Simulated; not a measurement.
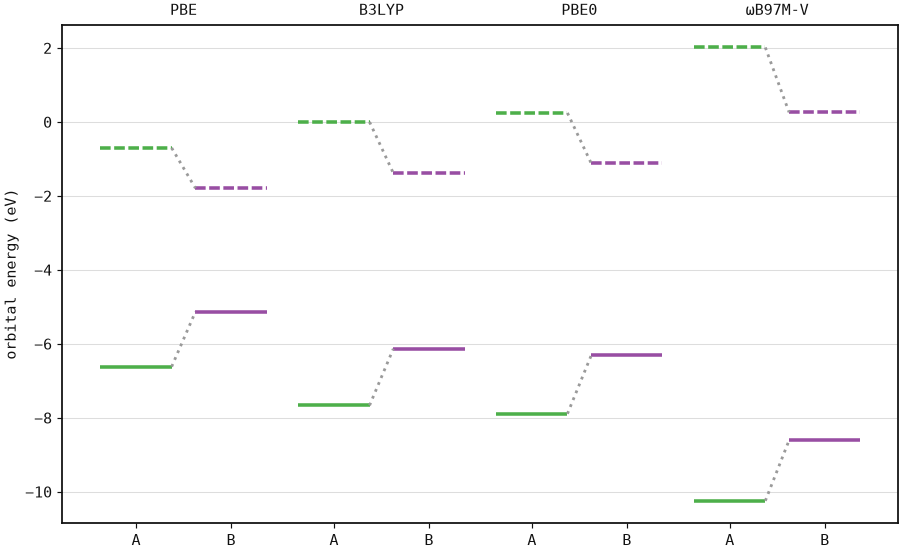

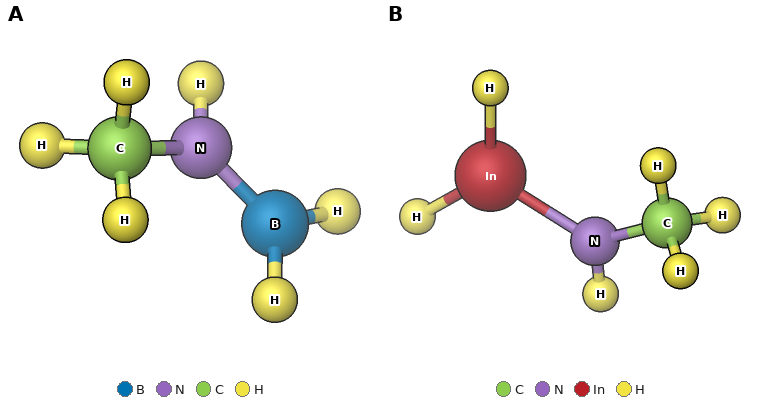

One change: A, CH₆BN (SMILES BNC), becomes B, CH₆InN (SMILES C[NH][InH2]). BH₂ on N is replaced by InH₂. HOMO (solid) and LUMO (dashed) computed in def2-TZVPP at PBE0-D4/def2-TZVP geometries, both minima by their frequencies, gas phase. Empty levels above zero depend strongly on the basis.

What does the change do to HOMO and LUMO?

PBE: the HOMO rises by 1.48 eV, the LUMO falls by 1.09 eV, and the separation goes from 5.92 to 3.34 eV. B3LYP: the HOMO rises by 1.53 eV, the LUMO falls by 1.38 eV, and the separation goes from 7.66 to 4.75 eV. PBE0: the HOMO rises by 1.58 eV, the LUMO falls by 1.36 eV, and the separation goes from 8.14 to 5.20 eV. ωB97M-V: the HOMO rises by 1.64 eV, the LUMO falls by 1.75 eV, and the separation goes from 12.26 to 8.87 eV.

Do the functionals agree on the effect?

They agree on the direction for both levels; the HOMO shift lies between 1.48 and 1.64 eV and the LUMO shift between −1.75 and −1.09 eV, while the separations themselves differ by up to 6.3 eV between functionals.

Known limits of this run: core potentials past krypton; spin-orbit coupling is left out, and with In it can shift these values.
